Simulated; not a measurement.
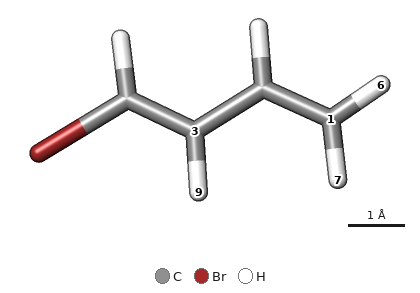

Figure 1. The structure as given in the input (stick view, seen at a tilt; atoms are numbered from 1 in the order of the input). Bond lengths as drawn: Br–C 1.87 Å, C–C 1.34 to 1.45 Å and C–H 1.09 to 1.10 Å.

# Nudged elastic band, with input and output: C₄H₅Br

C₄H₅Br, computed with RKS PBE0-D4/def2-SVP.

It belongs to a series of runs on one base structure; here: band between the two ends. Figures and captions count atoms from 1; the log counts them from 0 in places.

What the program printed:
```
Engine: dft, aarch64-unknown-linux-gnu
Functional definition: PBE0
  parameter a = 0.25
  parameter kappa = 0.804
  parameter beta = 0.06672455060314922
  exchange = (1 - a)*pbe_x(kappa = kappa, mu = beta*pi^2/3) + a*exact_x
  correlation = pbe_c(beta = beta)
1268 factors; integrals over basis functions are off by at most 4.4e-4 eV
mean field evaluation 1: about -74243.1358 eV, gradient 4.9e1 eV
mean field evaluation 2: about -74239.4653 eV, gradient 6.0e1 eV
mean field evaluation 4: about -74249.7403 eV, gradient 5.8e0 eV
mean field evaluation 8: about -74249.8555 eV, gradient 1.1e-1 eV
mean field evaluation 16: about -74249.8556 eV, gradient 1.2e-5 eV
mean field -74249.85557984 eV, -2728.6318641994 hartree, gradient 1.2e-5 eV, S^2 0.000000; 0 other end points of the search recorded, 0 dependent functions left out
the calculation of the forces begins
reference -74249.85560540 eV, -2728.6318651388 hartree; 32, 32 occupied and 81, 81 virtual orbitals, 1268 factors
1268 factors; integrals over basis functions are off by at most 7.2e-4 eV
mean field evaluation 32: about -74249.7121 eV, gradient 7.4e-5 eV
mean field -74249.71207978 eV, -2728.6265906694 hartree, gradient 7.4e-5 eV, S^2 0.000000; 0 other end points of the search recorded, 0 dependent functions left out
[... from here on the field's lines of each further geometry are left out, up to the last ...]
NEB iter   1: max|band force component| = 1.219e0 eV/Å  barrier→ = 0.3504 eV  barrier← = 0.2129 eV  Δτ_max = 0.0764 Å  (293 SCF iters)
NEB iter   2: max|band force component| = 5.334e-1 eV/Å  barrier→ = 0.3310 eV  barrier← = 0.1935 eV  Δτ_max = 0.0375 Å  (267 SCF iters)
NEB iter   3: max|band force component| = 3.072e-1 eV/Å  barrier→ = 0.3165 eV  barrier← = 0.1790 eV  CI = image 5  Δτ_max = 0.0600 Å  (273 SCF iters)
NEB iter   4: max|band force component| = 1.610e-1 eV/Å  barrier→ = 0.3181 eV  barrier← = 0.1806 eV  CI = image 5  Δτ_max = 0.0266 Å  (266 SCF iters)
NEB iter   5: max|band force component| = 4.556e-2 eV/Å  barrier→ = 0.3182 eV  barrier← = 0.1807 eV  CI = image 5  Δτ_max = 0.0064 Å  (249 SCF iters)
the calculation of the forces begins
reference -74249.69848514 eV, -2728.6260910758 hartree; 32, 32 occupied and 81, 81 virtual orbitals, 1268 factors
1268 factors; integrals over basis functions are off by at most 3.4e-4 eV
mean field -74249.53570097 eV, -2728.6201088679 hartree, gradient 1.7e-5 eV, S^2 0.000000; 1 other end points of the search recorded, 0 dependent functions left out
the calculation of the forces begins
reference -74249.53572805 eV, -2728.6201098628 hartree; 32, 32 occupied and 81, 81 virtual orbitals, 1268 factors
NEB iter   6: max|band force component| = 1.665e-2 eV/Å  barrier→ = 0.3182 eV  barrier← = 0.1807 eV  CI = image 5  Δτ_max = 0.0000 Å  (458 SCF iters)
```

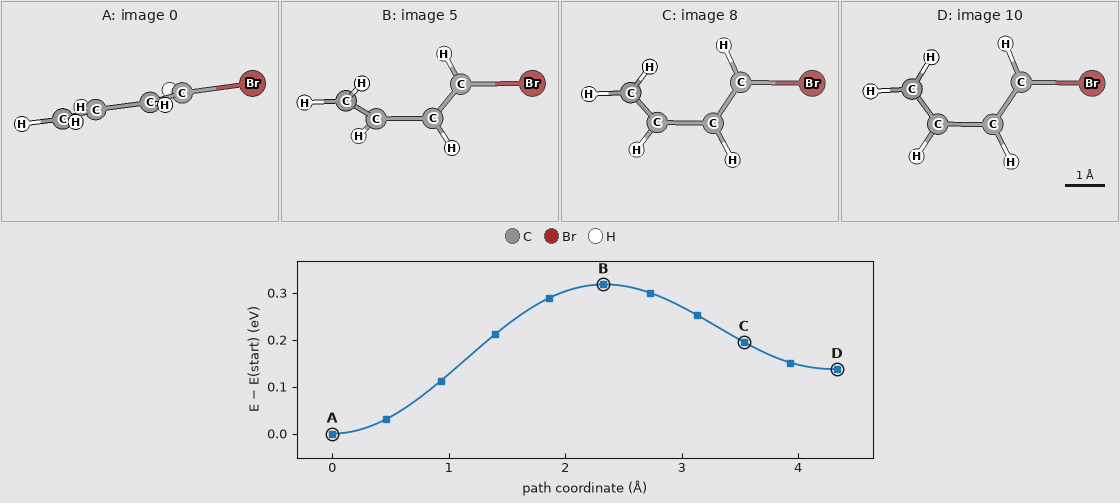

Figure 2. Images of the last band (counted from 0; ball-and-stick, seen at a tilt) above the energy along the path; the line is a cubic interpolation that uses the forces. The highest image is number 5, 0.318 eV above the start and 0.181 eV above the end (the climbing image); the end lies 0.137 eV above the start. The path is 4.34 Å long. The band converged in 6 iterations.

```
Total energy: -74249.71200855 eV, -2728.6265880519 hartree
Atom 0 at    -0.846002    -1.307476     0.921721 Å, force     0.004222     0.000128    -0.003148 eV/Å
Atom 1 at     0.200195    -0.871463     0.218173 Å, force     0.005075     0.003384    -0.003640 eV/Å
Atom 2 at     0.561581     0.555656     0.055567 Å, force     0.000219     0.001676     0.003479 eV/Å
Atom 3 at     0.285773     1.245910    -1.050784 Å, force    -0.001201    -0.016690     0.001089 eV/Å
Atom 4 at     0.750236     3.050068    -1.285252 Å, force     0.001929     0.012464    -0.001362 eV/Å
Atom 5 at    -1.054949    -2.376119     1.018873 Å, force    -0.003844    -0.001662     0.002280 eV/Å
Atom 6 at    -1.529496    -0.614041     1.421223 Å, force     0.000835    -0.000633     0.000557 eV/Å
Atom 7 at     0.861481    -1.603407    -0.265231 Å, force    -0.005191     0.000469     0.000997 eV/Å
Atom 8 at     1.089511     1.052095     0.879485 Å, force    -0.002625     0.000158    -0.001370 eV/Å
Atom 9 at    -0.235229     0.817679    -1.910675 Å, force     0.000580     0.000706     0.001117 eV/Å
Dipole moment:    -0.062478    -0.297757     0.078792 e Å
this run last wrote the band of iteration 6 to [file]
```

The last band as extended XYZ (Å, eV, eV/Å):
```
10
Properties=species:S:1:pos:R:3:forces:R:3 image=0 energy=-74250.03016
C    -0.6473   -1.3019    1.2457    0.0076  -0.0090  -0.0109
C    -0.1770   -0.7760    0.1056   -0.0016   0.0105  -0.0032
C     0.1569    0.6270   -0.0627   -0.0070  -0.0079   0.0087
C     0.6216    1.1291   -1.2148   -0.0015  -0.0106  -0.0109
Br    1.0523    2.9340   -1.4541    0.0045   0.0047  -0.0005
H    -0.8862   -2.3649    1.3249   -0.0016   0.0058   0.0075
H    -0.8067   -0.6842    2.1348   -0.0013  -0.0004  -0.0003
H    -0.0300   -1.4249   -0.7658    0.0017   0.0022   0.0032
H     0.0156    1.2904    0.7973   -0.0001  -0.0006   0.0003
H     0.7839    0.5203   -2.1079   -0.0006   0.0054   0.0060
10
Properties=species:S:1:pos:R:3:forces:R:3 image=1 energy=-74249.99899
C    -0.6930   -1.3002    1.2116    0.0134  -0.0085   0.0078
C    -0.0808   -0.7977    0.1307   -0.0204   0.0108  -0.0120
C     0.2597    0.6072   -0.0267   -0.0269   0.0037  -0.0049
C     0.5708    1.1467   -1.2125    0.0162  -0.0028  -0.0011
Br    0.9645    2.9608   -1.4495    0.0167   0.0011   0.0017
H    -0.9531   -2.3590    1.2775    0.0138  -0.0050   0.0111
H    -0.9773   -0.6607    2.0527    0.0463  -0.0124   0.0312
H     0.1690   -1.4630   -0.7041   -0.0535   0.0124  -0.0259
H     0.2325    1.2430    0.8647   -0.0615   0.0100  -0.0083
H     0.5908    0.5717   -2.1413    0.0558  -0.0093   0.0004
10
Properties=species:S:1:pos:R:3:forces:R:3 image=2 energy=-74249.91780
C    -0.7367   -1.2967    1.1627    0.0214  -0.0124   0.0163
C     0.0050   -0.8195    0.1557   -0.0274   0.0144  -0.0171
C     0.3528    0.5910    0.0021   -0.0369   0.0068  -0.0074
C     0.5101    1.1651   -1.1960    0.0299  -0.0081  -0.0039
Br    0.8958    2.9824   -1.4286    0.0202   0.0072  -0.0001
H    -0.9995   -2.3553    1.2223    0.0139  -0.0082   0.0165
H    -1.1392   -0.6350    1.9356    0.0682  -0.0200   0.0636
H     0.3598   -1.5062   -0.6221   -0.0820   0.0190  -0.0525
H     0.4524    1.1995    0.9077   -0.0993   0.0163  -0.0010
H     0.3827    0.6235   -2.1364    0.0920  -0.0148  -0.0145
10
Properties=species:S:1:pos:R:3:forces:R:3 image=3 energy=-74249.81860
C    -0.7783   -1.2957    1.0976    0.0219  -0.0109   0.0181
C     0.0786   -0.8402    0.1784   -0.0230   0.0137  -0.0134
C     0.4326    0.5784    0.0245   -0.0314   0.0069  -0.0071
C     0.4397    1.1878   -1.1642    0.0309  -0.0152  -0.0073
Br    0.8438    3.0031   -1.3942    0.0171   0.0140  -0.0009
H    -1.0280   -2.3573    1.1631    0.0087  -0.0095   0.0154
H    -1.2879   -0.6163    1.7876    0.0579  -0.0181   0.0726
H     0.5408   -1.5480   -0.5205   -0.0741   0.0157  -0.0619
H     0.6713    1.1553    0.9252   -0.0959   0.0174   0.0122
H     0.1704    0.6818   -2.0945    0.0879  -0.0140  -0.0277
10
Properties=species:S:1:pos:R:3:forces:R:3 image=4 energy=-74249.74088
C    -0.8156   -1.2991    1.0168    0.0164  -0.0098   0.0072
C     0.1426   -0.8580    0.1986   -0.0122   0.0171  -0.0018
C     0.5012    0.5673    0.0421   -0.0181  -0.0002  -0.0086
C     0.3635    1.2152   -1.1157    0.0184  -0.0153  -0.0049
Br    0.7977    3.0254   -1.3472    0.0111   0.0152  -0.0006
H    -1.0449   -2.3647    1.0968    0.0017  -0.0078   0.0109
H    -1.4189   -0.6090    1.6146    0.0281  -0.0090   0.0482
H     0.7094   -1.5817   -0.4010   -0.0399   0.0048  -0.0429
H     0.8853    1.1063    0.9163   -0.0545   0.0130   0.0164
H    -0.0372    0.7472   -2.0183    0.0490  -0.0079  -0.0238
10
Properties=species:S:1:pos:R:3:forces:R:3 image=5 energy=-74249.71198
C    -0.8460   -1.3075    0.9217    0.0042   0.0001  -0.0031
C     0.2002   -0.8715    0.2182    0.0051   0.0034  -0.0036
C     0.5616    0.5557    0.0556    0.0002   0.0017   0.0035
C     0.2858    1.2459   -1.0508   -0.0012  -0.0167   0.0011
Br    0.7502    3.0501   -1.2853    0.0019   0.0125  -0.0014
H    -1.0549   -2.3761    1.0189   -0.0038  -0.0017   0.0023
H    -1.5295   -0.6140    1.4212    0.0008  -0.0006   0.0006
H     0.8615   -1.6034   -0.2652   -0.0052   0.0005   0.0010
H     1.0895    1.0521    0.8795   -0.0026   0.0002  -0.0014
H    -0.2352    0.8177   -1.9107    0.0006   0.0007   0.0011
10
Properties=species:S:1:pos:R:3:forces:R:3 image=6 energy=-74249.72997
C    -0.8623   -1.3191    0.8237   -0.0022  -0.0010  -0.0221
C     0.2495   -0.8817    0.2300    0.0061   0.0116   0.0234
C     0.6108    0.5439    0.0683    0.0150  -0.0057  -0.0144
C     0.2203    1.2750   -0.9756   -0.0151  -0.0158   0.0156
Br    0.6940    3.0779   -1.2069   -0.0052   0.0077  -0.0001
H    -1.0621   -2.3889    0.9289   -0.0059   0.0026  -0.0047
H    -1.6015   -0.6259    1.2362   -0.0153   0.0069  -0.0353
H     0.9775   -1.6132   -0.1470    0.0187  -0.0052   0.0331
H     1.2514    1.0008    0.8333    0.0368  -0.0073  -0.0167
H    -0.3945    0.8801   -1.7879   -0.0330   0.0062   0.0212
10
Properties=species:S:1:pos:R:3:forces:R:3 image=7 energy=-74249.77717
C    -0.8701   -1.3318    0.7170   -0.0047  -0.0019  -0.0302
C     0.2966   -0.8895    0.2424    0.0112   0.0141   0.0256
C     0.6578    0.5311    0.0785    0.0211  -0.0109  -0.0120
C     0.1582    1.3024   -0.8882   -0.0185  -0.0073   0.0205
Br    0.6309    3.1067   -1.1123   -0.0124  -0.0013   0.0012
H    -1.0653   -2.4024    0.8243   -0.0076   0.0076  -0.0088
H    -1.6556   -0.6416    1.0386   -0.0184   0.0137  -0.0595
H     1.0754   -1.6170   -0.0243    0.0247  -0.0072   0.0571
H     1.3987    0.9515    0.7699    0.0550  -0.0113  -0.0336
H    -0.5436    0.9395   -1.6427   -0.0505   0.0045   0.0398
10
Properties=species:S:1:pos:R:3:forces:R:3 image=8 energy=-74249.83456
C    -0.8688   -1.3440    0.6042   -0.0042   0.0003  -0.0253
C     0.3407   -0.8958    0.2545    0.0188   0.0126   0.0175
C     0.7024    0.5183    0.0855    0.0197  -0.0155  -0.0051
C     0.1014    1.3264   -0.7914   -0.0173  -0.0089   0.0184
Br    0.5610    3.1338   -1.0044   -0.0110   0.0067  -0.0006
H    -1.0643   -2.4145    0.7094   -0.0083   0.0082  -0.0084
H    -1.6900   -0.6567    0.8282   -0.0106   0.0132  -0.0621
H     1.1536   -1.6181    0.1002    0.0128  -0.0028   0.0594
H     1.5290    0.9075    0.6923    0.0442  -0.0121  -0.0420
H    -0.6819    0.9919   -1.4755   -0.0442  -0.0016   0.0483
10
Properties=species:S:1:pos:R:3:forces:R:3 image=9 energy=-74249.87875
C    -0.8589   -1.3581    0.4906    0.0001  -0.0016  -0.0133
C     0.3784   -0.9008    0.2657    0.0086   0.0072   0.0094
C     0.7407    0.5075    0.0873    0.0100  -0.0073  -0.0040
C     0.0510    1.3495   -0.6893   -0.0079  -0.0041   0.0103
Br    0.4949    3.1601   -0.8910   -0.0050   0.0038  -0.0014
H    -1.0548   -2.4282    0.5954   -0.0046   0.0047  -0.0033
H    -1.7078   -0.6774    0.6044   -0.0030   0.0061  -0.0359
H     1.2107   -1.6150    0.2269    0.0029  -0.0008   0.0337
H     1.6395    0.8692    0.5997    0.0210  -0.0066  -0.0259
H    -0.8105    1.0421   -1.2867   -0.0221  -0.0015   0.0304
10
Properties=species:S:1:pos:R:3:forces:R:3 image=10 energy=-74249.89268
C    -0.8400   -1.3946    0.3628   -0.0044  -0.0001   0.0039
C     0.4026   -0.9055    0.2609    0.0009   0.0008  -0.0032
C     0.7607    0.5026    0.0870    0.0009   0.0026   0.0017
C     0.0027    1.3921   -0.5652   -0.0008   0.0015  -0.0013
Br    0.4592    3.2007   -0.7400    0.0012  -0.0010   0.0010
H    -1.0172   -2.4676    0.4670    0.0025   0.0004  -0.0004
H    -1.7179   -0.7417    0.3632    0.0001   0.0010  -0.0012
H     1.2483   -1.6002    0.3276    0.0005  -0.0010  -0.0011
H     1.7210    0.8300    0.4995    0.0004  -0.0008   0.0012
H    -0.9362    1.1329   -1.0596   -0.0012  -0.0034  -0.0006
```

The run was set up as follows.

Input file:
```yaml
crystal:
  periodic: [false, false, false]
  atoms:
    - { symbol: C, position_ang: [-0.647321, -1.301903, 1.245696] }
    - { symbol: C, position_ang: [-0.177038, -0.775958, 0.105571] }
    - { symbol: C, position_ang: [0.156917, 0.626996, -0.06266] }
    - { symbol: C, position_ang: [0.621645, 1.129104, -1.214754] }
    - { symbol: Br, position_ang: [1.052285, 2.93396, -1.454073] }
    - { symbol: H, position_ang: [-0.886221, -2.364851, 1.324881] }
    - { symbol: H, position_ang: [-0.806666, -0.684249, 2.134811] }
    - { symbol: H, position_ang: [-0.029999, -1.424901, -0.765836] }
    - { symbol: H, position_ang: [0.015599, 1.290429, 0.79733] }
    - { symbol: H, position_ang: [0.783899, 0.520274, -2.107866] }
basis:
  gaussian: { orbitals: def2-SVP }
hamiltonian:
  xc: pbe0
  dispersion: d4
neb:
  order_check: false
  images: 9
  f_tol: 0.03
  max_iterations: 42
  initial_path: idpp
  final_atoms:
    - { symbol: C, position_ang: [-0.93289565, -1.18243915, 0.71423672] }
    - { symbol: C, position_ang: [0.33990301, -0.83956984, 0.47751011] }
    - { symbol: C, position_ang: [0.8000392, 0.44399511, -0.05353613] }
    - { symbol: C, position_ang: [0.09283294, 1.19890022, -0.90269095] }
    - { symbol: Br, position_ang: [0.68182757, 2.86009641, -1.53770867] }
    - { symbol: H, position_ang: [-1.18907716, -2.17561632, 1.09047802] }
    - { symbol: H, position_ang: [-1.7573628, -0.48038525, 0.55768199] }
    - { symbol: H, position_ang: [1.13106566, -1.56225395, 0.70997347] }
    - { symbol: H, position_ang: [1.79524579, 0.78460949, 0.2515074] }
    - { symbol: H, position_ang: [-0.87847856, 0.90156427, -1.30435197] }
```

Run as:
```bash
dft run input.yaml --threads 2 --pin off --max-ram 3072MiB --backend cpu --events-out ev --progress --plain --runs-dir out
```

Results in brief:

```json
{"quantity": "outcome", "value": "converged"}
{"quantity": "highest image above the start", "value": "0.318 eV"}
{"quantity": "highest image above the end", "value": "0.181 eV"}
{"quantity": "hardware", "value": "2 threads of Arm Neoverse V2, 24 GiB of memory available, shared host"}
{"quantity": "wall time", "value": "2.7 min (CPU time 5.3 min)"}
{"quantity": "peak memory", "value": "0.28 GiB"}
```

Remarks:

Whether the highest image is a saddle point, and of what order, was not checked.
